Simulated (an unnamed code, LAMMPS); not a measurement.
# Glassy 57SiO2-27Al2O3-16BaO (mol %) (149 atoms) in motion, part 2 of 3

How do the atoms of glassy 57SiO2-27Al2O3-16BaO (mol %) (149 atoms) move, and what local order do they keep?

unnamed code; Kohn-Sham DFT, PBE, PAW (set soft_2), plane waves.

The cell: 25 Si, 24 Al, 7 Ba and 93 O. The quench rate of 25 K/ps is orders of magnitude faster than experiment. The network of bonds at the start is that of the classical potential that made the cell. Only the Γ point is sampled, in a cell whose shortest periodic width is 13 Å. Spin–orbit coupling is left out.

So far. Step 3 (Dynamics started at 300 K): Mean square displacement from the first frame to the last: Si 0.035 Å², Al 0.033 Å², Ba 0.026 Å², O 0.059 Å².

## Step 3: Dynamics started at 300 K (continued)

Table of mean square displacement by time lag:

```
time lag (fs)  Al (Å²)  Ba (Å²)   O (Å²)  Si (Å²)
          1.0   3.3e-5   5.5e-6   6.9e-5   3.8e-5
          4.0   5.3e-4   8.8e-5  0.00109   6.0e-4
          7.0  0.00158   2.7e-4  0.00326  0.00177
         11.0  0.00367   6.7e-4  0.00756  0.00402
         14.0  0.00558  0.00108   0.0115  0.00597
         17.0  0.00762  0.00159   0.0157  0.00799
         21.0   0.0103  0.00242   0.0212   0.0105
         24.0   0.0121  0.00315   0.0251   0.0123
         27.0   0.0138  0.00397   0.0287   0.0138
         31.0   0.0156  0.00521   0.0330   0.0156
         34.0   0.0167  0.00623   0.0359   0.0167
         38.0   0.0178  0.00772   0.0393   0.0182
```

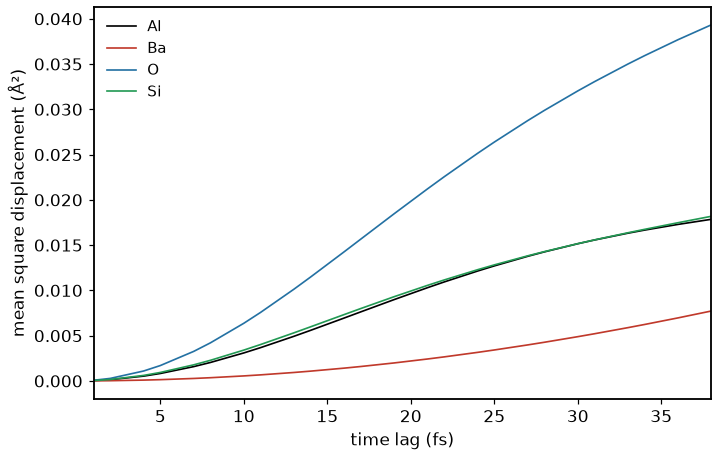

Mean square displacement against time lag.

Over the second half of 75 fs the temperature averages 422 K with swings of 23 K r.m.s. The conserved energy stays within 0.14 meV/atom, peak to peak. From first frame to last O has the largest mean square displacement, 0.059 Å² at the end; the farthest move is 0.62 Å. The mean temperature of 422 K lies well off the 300 K of the input, so the thermostat hasn't yet brought the run to equilibrium. The run spans 0.07 ps, too short for its means to be equilibrium values.

## Step 4: Structure statistics late in the run

The g(r) is a mean over the second half; what follows it is taken at the last frame.

Density 2.73 g/cm³, 15.49 Å³ an atom.

Mean of 14 frames. Pair distribution functions g(r), in bins of 0.2 Å:

```csv
r (Å),total,O-O,O-Si,O-Al,O-Ba,Si-Si,Si-Al
1.50,0.54,0.00,2.58,0.00,0.00,0.00,0.00
1.70,3.89,0.00,11.90,6.94,0.00,0.00,0.00
1.90,1.04,0.00,0.12,5.07,0.00,0.00,0.00
2.10,0.06,0.00,0.00,0.32,0.00,0.00,0.00
2.30,0.00,0.00,0.00,0.00,0.00,0.00,0.00
2.50,0.60,1.36,0.00,0.00,1.06,0.00,0.00
2.70,1.66,3.73,0.00,0.14,2.33,0.00,0.04
2.90,1.23,2.30,0.04,0.12,2.47,0.73,1.96
3.10,1.16,1.25,0.21,0.56,1.35,4.09,4.41
3.30,0.94,0.62,0.66,0.93,1.25,1.81,2.77
3.50,0.87,0.57,1.02,1.16,0.84,0.00,0.44
3.70,0.90,0.61,1.48,1.04,0.50,0.00,0.12
3.90,0.96,0.66,1.35,1.25,0.66,0.75,0.66
4.10,1.15,0.58,2.00,1.84,0.37,0.86,0.68
4.30,1.25,0.74,1.71,1.98,1.17,0.71,1.12
4.50,1.04,0.91,1.24,1.23,0.74,1.22,1.00
4.70,0.92,1.06,0.74,0.78,1.29,0.99,1.17
4.90,0.96,1.29,0.62,0.65,1.24,0.86,1.02
5.10,1.08,1.52,0.63,0.63,1.60,0.85,1.11
5.30,1.02,1.34,0.60,0.71,1.29,0.99,1.41
5.50,1.04,1.22,0.88,0.79,0.71,1.44,1.48
5.70,0.97,0.97,0.97,0.93,0.71,1.43,1.17
5.90,0.92,0.80,0.99,1.10,0.57,1.44,0.94
6.10,0.93,0.78,1.14,1.19,0.55,0.64,0.62
6.30,0.88,0.71,1.17,1.10,0.74,0.67,0.58
6.50,1.01,0.85,1.28,1.14,1.02,0.62,0.75
```

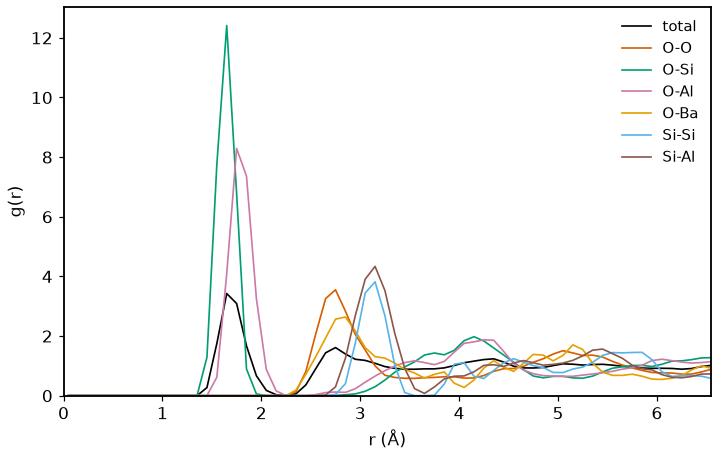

Pair distribution functions, lightly smoothed.

Bonds by pair of elements; cutoffs follow the first minimum of g(r), held within bounds set by covalent radii, and pairs that aren't listed don't count as bonded:

```
pair A-B  cutoff (Å)  bonds  mean length (Å)  spread (Å)  shortest (Å)  B about A  A about B
    O-Si        2.16    100             1.65       0.057          1.53       1.07          4
    O-Al        2.38     97             1.79       0.088          1.64       1.04       4.04
    O-Ba        3.68     59             3.02       0.301          2.44      0.634       8.43
```

The cutoff for O-Ba falls short of the minimum of g(r), so counts run low and odd coordinations can be artefacts.

How many atoms have how many bonded neighbours:

| element | mean | 2 | 3 | 4 | 5 | 8 | 9 |
| --- | --- | --- | --- | --- | --- | --- | --- |
| Al | 4.04 | 0 | 0 | 23 | 1 | 0 | 0 |
| Ba | 8.43 | 0 | 0 | 0 | 0 | 4 | 3 |
| O | 2.75 | 31 | 54 | 8 | 0 | 0 | 0 |
| Si | 4 | 0 | 0 | 25 | 0 | 0 | 0 |

Bond angles, per cent of each kind in bins of 5°:

```
angle (°)  O-Si-O  O-Al-O  Al-O-Si  Ba-O-Si
    75–80     0.0     0.7      0.0      1.7
    80–85     0.0     2.0      0.0      3.5
    85–90     0.0     4.0      0.0     13.8
    90–95     2.0     5.4      0.0      6.9
   95–100     4.7    11.5      0.0     20.7
  100–105    20.7    14.2      1.6     15.5
  105–110    29.3    11.5      3.2     13.8
  110–115    24.7    16.9      1.6     12.1
  115–120    12.0    20.3      9.7      0.0
  120–125     6.0     6.8     14.5      1.7
  125–130     0.7     3.4     11.3      5.2
  130–135     0.0     1.4     12.9      0.0
  135–140     0.0     0.7      8.1      1.7
  140–145     0.0     0.0      6.5      0.0
  145–150     0.0     0.0      6.5      3.5
  150–155     0.0     0.7      9.7      0.0
  155–160     0.0     0.0      8.1      0.0
  160–165     0.0     0.7      3.2      0.0
  165–170     0.0     0.0      3.2      0.0
```

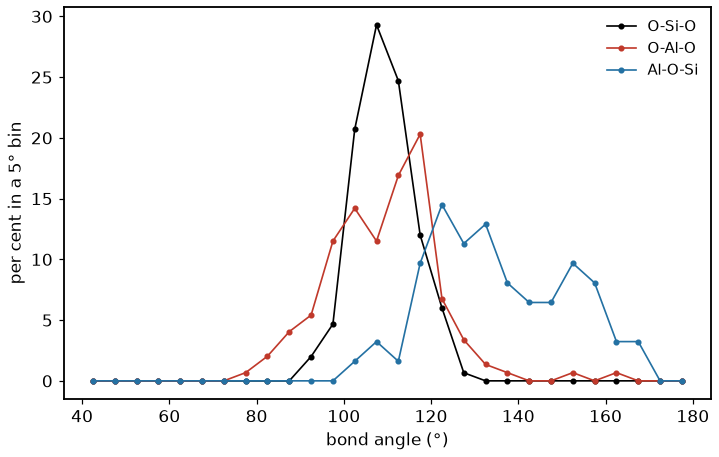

Distributions of the most common bond angles.

Bond angles (no mean is given where the spread exceeds 20°):

```
  angle  count  mean (°)  spread (°)
 O-Si-O    150       109         6.7
 O-Al-O    148       109        12.7
Al-O-Si     62       136        15.6
Ba-O-Si     58       103        14.7
```

Oxygen atoms by the number of network formers (Si, P, Ge, B, Al, As, Ga) bound to them:

| network formers bound to O | O atoms | per cent |
| --- | --- | --- |
| 0 | 0 | 0 |
| 1 | 3 | 3.2 |
| 2 | 76 | 81.7 |
| 3 | 14 | 15.1 |

Network units: each former by its oxygen neighbours and how many of them bridge to another former:

```csv
former,O neighbours,bridging O,atoms
Si,4,3,2
Si,4,4,23
Al,4,3,1
Al,4,4,22
Al,5,5,1
```

Bond length by coordination (bonds to H left out):

| element | coordination | atoms | mean bond length (Å) |
| --- | --- | --- | --- |
| Al | 4 | 23 | 1.78 |
| Al | 5 | 1 | 1.93 |
| Ba | 8 | 4 | 2.98 |
| Ba | 9 | 3 | 3.07 |
| O | 2 | 31 | 1.65 |
| O | 3 | 54 | 2.10 |
| O | 4 | 8 | 2.30 |

Rings of the network by King's shortest-path rule, up to 12 atoms, one path for each pair of neighbours; H, halogens, alkali and alkaline-earth atoms are left out, and the last column divides by all other atoms, bonded or not:

```
ring size (atoms)  rings  per network atom
                4      4             0.028
                6      6             0.042
                8     24             0.169
               10     30             0.211
               12     39             0.275
```

First main peaks of g(r), for some of the pairs, lie near 2.7 Å (O-O), 1.6 Å (O-Si), 1.8 Å (O-Al), 2.8 Å (O-Ba), 3.1 Å (Si-Si) and 3.2 Å (Si-Al). The O-Si-O angle averages 109° with a spread of 7°. 82 % of the oxygens bridge two formers (Si and Al) and 3 % are non-bridging; 15 % join three. The commonest Si unit has 4 oxygens, 4 of them shared with other formers (23 of 25 atoms). Rings of 12 atoms are the most common (38 % of those counted); sizes run from 4 to 12, where the search stops.

Measured cost of this study's runs, whether or not they are used above (Ba7Al24Si25O93, 149 atoms), on shared hosts:

| program | run | level | k-mesh | cutoff | hardware | wall time |
| --- | --- | --- | --- | --- | --- | --- |
| unnamed code | dynamics of 75 steps | PBE | 1×1×1 | 420 eV | 4 threads of Arm Neoverse V2 | 27 min |
| unnamed code | SCF and DOS | PBE | 1×1×1 | 420 eV | 4 threads of Arm Neoverse V2 | 71 s |

[end of part 2 of 3]

[Logs are printed without paths, hosts, clocks, repeated set-up lines and the standing remarks that a program may print on its own settings, such as how far it seeks lower states.]

[Hosts, paths, dates, database ids (printed as entryN), source tags and the programs' standing remarks are cut or masked in the printed files.]
